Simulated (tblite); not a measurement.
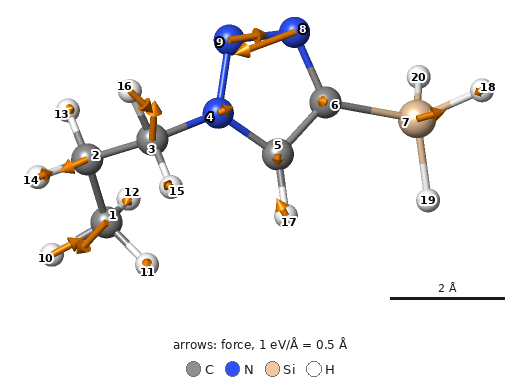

Starting geometry of C5H11N3Si with the computed forces as orange arrows. The picture is a ball-and-stick view, seen from a free direction.

Theory: tblite 0.8.0, GFN2-xTB geometry optimisation, gas phase. 

> Is this structure relaxed? If not, where do the atoms go?

It isn't relaxed: the largest force vector, on N8, is 2.53 eV/Å. The final displacements have little in common with the starting forces (cosine between the two patterns 0.17). The energy falls by 7.63 kcal/mol in 68 geometry steps. The largest move after the best rigid fit is that of H11, 0.59 Å. By element the largest moves are H 0.59 Å, N 0.16 Å, Si 0.09 Å, C 0.07 Å. Some distances before and after: N8–N9 1.328 → 1.275 Å, C1–H10 1.133 → 1.087 Å, C3–H16 1.137 → 1.093 Å, C2–C3 1.505 → 1.533 Å. Among the angles between lasting bonds that change: C2–C1–H11 115.9° → 110.7°, C2–C3–H16 104.8° → 109.6°, H18–Si7–H20 106.4° → 111.1°. Among other motions, torsion angles change about C1–C2 by about 30°.
